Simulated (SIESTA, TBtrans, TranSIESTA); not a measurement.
# Transport through Cu chain with one bond drawn out by 0.3 Å, first of a series, part 5 of 5

Aim: the trend of the conductance over a series that starts from Cu chain with one bond drawn out by 0.3 Å. The current runs along the third cell vector; the first and last atoms are layers of the leads.

SIESTA 5.4.2, TranSIESTA 5.4.2 and TBtrans 5.4.2; PBEsol, numerical atomic orbitals (DZP), PseudoDojo norm-conserving files converted to PSML; Green functions with half-infinite leads (the session's first sound run).

So far, conductance (G₀): step 4 (transmission at zero bias, case stretch 0.3 Å) 1.72; step 11 (another cell, case stretch 1.2 Å) 0.713; step 14 (another cell, case stretch 1.8 Å) 0.278; step 17 (another cell, case stretch 2.5 Å) 0.0937; step 20 (another cell, case stretch 3.2 Å) 0.00928.

In doubt: a PseudoDojo file used here is known to give poor structures and forces (steps 22, 23), which bears on pressures, cells, forces and phonons.

### 22. The open system under bias, case stretch 3.2 Å, bias 0.5 V

This step: PBEsol, numerical atomic orbitals (DZP), PseudoDojo norm-conserving files converted to PSML; open system by non-equilibrium Green functions (TranSIESTA 5.4.2).

At this level the bias starts from its own zero-bias density: 0.5 V.

Input file DEV.fdf:

```
SystemLabel DEV
NumberOfAtoms 12
NumberOfSpecies 1
%block ChemicalSpeciesLabel
  1 29 Cu
%endblock ChemicalSpeciesLabel
LatticeConstant 1.0 Ang
%block LatticeVectors
  9.000000 0.000000 0.000000
  0.000000 9.000000 0.000000
  0.000000 0.000000 30.800000
%endblock LatticeVectors
AtomicCoordinatesFormat Ang
%block AtomicCoordinatesAndAtomicSpecies
  4.500000 4.500000 1.150000 1
  4.500000 4.500000 3.450000 1
  4.500000 4.500000 5.750000 1
  4.500000 4.500000 8.050000 1
  4.500000 4.500000 10.350000 1
  4.500000 4.500000 12.650000 1
  4.500000 4.500000 18.150000 1
  4.500000 4.500000 20.450000 1
  4.500000 4.500000 22.750000 1
  4.500000 4.500000 25.050000 1
  4.500000 4.500000 27.350000 1
  4.500000 4.500000 29.650000 1
%endblock AtomicCoordinatesAndAtomicSpecies
XC.Functional GGA
XC.Authors PBEsol
PAO.BasisSize DZP
PAO.EnergyShift 0.01 Ry
PAO.SplitNorm 0.15
Mesh.Cutoff 300 Ry
ElectronicTemperature 300 K
Spin non-polarized
MaxSCFIterations 120
SCF.MustConverge true
SCF.DM.Tolerance 0.002
SCF.H.Tolerance 0.03 eV
TS.SCF.DM.Tolerance 0.0001
TS.SCF.H.Tolerance 3.675e-04 Ry
SCF.Mixer.Method Pulay
SCF.Mixer.Weight 0.1
SCF.Mixer.History 4
WriteMullikenPop 1
%block kgrid.MonkhorstPack
  1 0 0 0.0
  0 1 0 0.0
  0 0 5 0.0
%endblock kgrid.MonkhorstPack
%block TS.Elecs
  Left
  Right
%endblock TS.Elecs
%block TS.Elec.Left
  HS ELEC.TSHS
  DM-init bulk
  chemical-potential Left
  semi-inf-direction -A3
  electrode-position 1
  bulk true
  Eta 0.0001 eV
  Out-of-core true
  tbt.Out-of-core false
%endblock TS.Elec.Left
%block TS.Elec.Right
  HS ELEC.TSHS
  DM-init bulk
  chemical-potential Right
  semi-inf-direction +A3
  electrode-position end -1
  bulk true
  Eta 0.0001 eV
  Out-of-core true
  tbt.Out-of-core false
%endblock TS.Elec.Right
%block TS.ChemPots
  Left
  Right
%endblock TS.ChemPots
%block TS.ChemPot.Left
  mu V/2
  contour.eq
    begin
      C-Left
      T-Left
    end
%endblock TS.ChemPot.Left
%block TS.Contour.C-Left
  part circle
  from -130.0 eV + V/2 to -10 kT + V/2
  points 40
  method g-legendre
%endblock TS.Contour.C-Left
%block TS.Contour.T-Left
  part tail
  from prev to inf
  points 10
  method g-fermi
%endblock TS.Contour.T-Left
%block TS.ChemPot.Right
  mu -V/2
  contour.eq
    begin
      C-Right
      T-Right
    end
%endblock TS.ChemPot.Right
%block TS.Contour.C-Right
  part circle
  from -130.0 eV - V/2 to -10 kT - V/2
  points 40
  method g-legendre
%endblock TS.Contour.C-Right
%block TS.Contour.T-Right
  part tail
  from prev to inf
  points 10
  method g-fermi
%endblock TS.Contour.T-Right
TS.Elecs.Neglect.Principal true
TS.Contours.Eq.Pole 2.5 eV
%block TS.Contours.nEq
  neq
%endblock TS.Contours.nEq
%block TS.Contour.nEq.neq
  part line
  from -|V|/2 - 5 kT to |V|/2 + 5 kT
  delta 0.02 eV
  method mid-rule
%endblock TS.Contour.nEq.neq
SaveElectrostaticPotential true
DM.UseSaveDM true
SolutionMethod transiesta
TS.Voltage 0.5 eV
TS.SCF.dQ.Converge false
TS.Contours.nEq.Eta 0.005 eV
```

Launch:

```sh
> OMP_NUM_THREADS=1 mpirun -n 4 siesta DEV.fdf > s5.scf0.5.out
```

What it wrote:

```text
[...]
initatomlists: Number of atoms, orbitals, and projectors:     12   228   216
siesta: k-grid: Number of k-points = 3
ts: Voltage                                         =    0.5000 Volts
Attempting to read DM, EDM from TSDE file... Succeeded...
InitMesh: MESH = 96 x 96 x 324 = 2985984
[...]
iscf     Eharris(eV)        E_KS(eV)     FreeEng(eV)     dDmax    Ef(eV) dHmax(eV)
[...]
ts-scf:   69   -73533.343631   -73533.344248   -73533.344248  0.000232 -4.185748  0.003235
ts-q:    75.551    75.546     0.435    75.546     0.429 -0.395E-01
[...]
ts-q:    75.550    75.546     0.435    75.546     0.429 -0.400E-01
ts-scf:   72   -73533.344936   -73533.344651   -73533.344651  0.000054 -4.185748  0.001445
[...]
SCF Convergence by DM+H criterion
max |DM_out - DM_in|         :     0.0000540120
max |H_out - H_in|      (eV) :     0.0014447362
     Q(TS) - Q(dev)          :    -0.0400171450
SCF cycle converged after 72 iterations
Total charge                  [Q]  :    227.95998
Excess charge                [dQ]  : -4.00171E-02
siesta:         Total =  -61806.522871
siesta:         Fermi =      -4.185748
dhscf: Vacuum level (max, mean) =    0.342118   -0.106786 eV
Job completed
```

Run time: 41 s. Hardware: 4 MPI ranks of Arm Neoverse V2, shared host; peak memory 0.99 GiB.

The open region is not held to a fixed charge; it ends 0.04 electron under neutrality, which can shift levels.

### 23. Transmission and current under bias, case stretch 3.2 Å, bias 0.5 V

This step: PBEsol, numerical atomic orbitals (DZP), PseudoDojo norm-conserving files converted to PSML; open system by non-equilibrium Green functions (TBtrans 5.4.2).

Input file TBT.fdf:

```
TS.Voltage 0.5 eV
%block TBT.k
  1 0 0 0.0
  0 1 0 0.0
  0 0 1 0.0
%endblock TBT.k
%block TBT.Contour.line
  from -2.0125 eV to 2.0125 eV
  delta 0.025 eV
  method mid-rule
%endblock TBT.Contour.line
TBT.T.Bulk true
TBT.DOS.Gf true
TBT.T.Eig 3
TBT.Elecs.Eta 0.0001 eV
TBT.DOS.A true
TBT.Current.Orb true
%include DEV.fdf
```

Launch:

```sh
> OMP_NUM_THREADS=1 mpirun -n 4 tbtrans TBT.fdf > s5.tbt0.5.out
```

What it wrote:

```text
[set-up: chosen lines alone; mixer, timer, moment and ruler lines and repeats of a warning are left out throughout]
                           *  WELCOME TO TBtrans  *
reinit: Reading from file TBT.fdf
reinit: System Label: DEV
tbt: Number of transport k-points = 1
tbt: Electronic temperature (reference)             =  300.0000 K
tbt: Voltage                                        =    0.5000 Volts
tbt:           >> Electrodes <<
tbt: >> Left
tbt:   Chemical shift                               =    0.250000 eV
tbt:   Electronic temperature                       =  300.000000 K
[...]
tbt:   Chemical shift                               =   -0.250000 eV
tbt:   Electronic temperature                       =  300.000000 K
tbt:   Electrode self-energy imaginary Eta          =  0.1000E-03 eV
ts:              >> TBtrans contour <<
 Left principal cell is perfect!
 Right principal cell is perfect!
Region (4): [A]-device
  [ 5 -- 8 ]
  [ 1 -- 4 ]
  [ 5 -- 6 ]
  [ 9 -- 12 ]
  [ 7 -- 8 ]
Region (4): [TRI] device region
tbt: [memory] sum of electrode and sparse: 779.703 kB
tbt: Estimated file size of DEV.TBT.nc: 2.007 MB
[...]
Currents (ensure entire Fermi function window):
Left -> Right, V [V] / I [A]: 0.500000     V / 0.176114E-06 A
Left -> Right, V [V] / P [W]: 0.500000     V / -.427729E-07 W
```

It took 2.4 s on 4 MPI ranks; peak memory 0.22 GiB.

The current is 0.352 μA for both spins, so I/V is 0.00909 G0. TBtrans prints one spin, half of that. By hand: Landauer's sum over the window from -0.25 to 0.25 eV: T at five even points is 0.00812, 0.00880, 0.00922, 0.00953, 0.00952, Simpson's rule gives a mean of 0.00912, and I ≈ 77.48 µS × 0.00912 × 0.5 V = 0.353 μA, with sharp Fermi edges.

### 24. Trend over the series

This step: conductance over a series of junctions (SIESTA post-processed).

The members are gathered to read the trend.

Table of conductance by stretch:

| stretch (Å) | conductance (G0 = 2e²/h, a cell) |
| --- | --- |
| 0.30 | 1.72 |
| 0.70 | 1.43 |
| 1.20 | 0.713 |
| 1.80 | 0.278 |
| 2.50 | 0.0937 |
| 3.20 | 0.00928 |

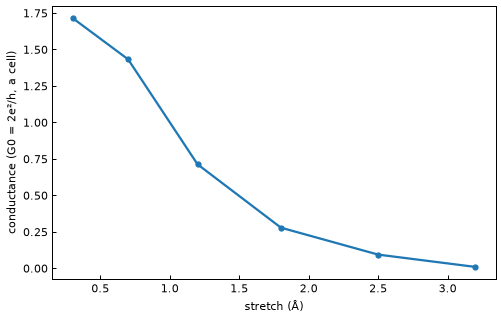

Conductance, plotted against stretch.

Thermopower against stretch:

| stretch (Å) | thermopower (μV/K) |
| --- | --- |
| 0.30 | 69.8 |
| 0.70 | 61.5 |
| 1.20 | 29.2 |
| 1.80 | 6.29 |
| 2.50 | 0.246 |
| 3.20 | 0.301 |

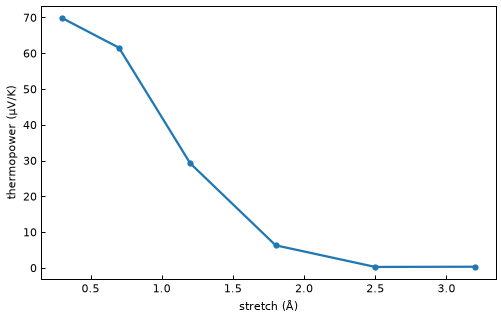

Thermopower against stretch.

### 25. Outcome

```yaml
conductance_stretch_0p3_a: 1.72 G₀
conductance_stretch_3p2_a: 0.00928 G₀
```

**Reading.** The conductance goes from 1.72 to 0.00928 G0 as the stretch goes from 0.3 to 3.2 Å, falling at every step. In the case stretch 0.3 Å the junction passes 95 % of what the lead's channels allow (their thermal mean is 1.80), close to ballistic. A band edge or a sharp feature lies within a few thermal energies of the Fermi level, so the conductance differs from T(E_F), and it and the thermopower move with small shifts of the levels. The geometry stands as built, unrelaxed. The gap nears the reach of the confined orbitals, which cut the vacuum tails short, so tunnelling comes out too weak there. A band edge of the lead lies within 0.04 eV of the Fermi level in the cases stretch 0.3 Å, stretch 0.7 Å, stretch 1.2 Å, stretch 1.8 Å and stretch 2.5 Å, so small shifts move those values. In the first case T(E) lies between 0.97 and 2.9 within 0.08 eV of the Fermi level, so small shifts of the levels move the conductance much. The leads are evenly spaced chains of single atoms, an idealisation: real ones can dimerise or buckle, and some carry moments. Of the session's 36 records, 14 are not shown: repeated electrode runs and relaxations, cycles of the same form as earlier ones, some side tests of settings, or summaries that rest on unsound runs.

[Logs are printed without paths, hosts, clocks, repeated set-up lines and the standing remarks that a program may print on its own settings, such as how far it seeks lower states.]

[Hosts, paths, dates, database ids (printed as entryN), source tags and the programs' standing remarks are cut or masked in the printed files.]

[The hand estimate by Mott's formula is printed only where it lies within 25 % of the full integral.]
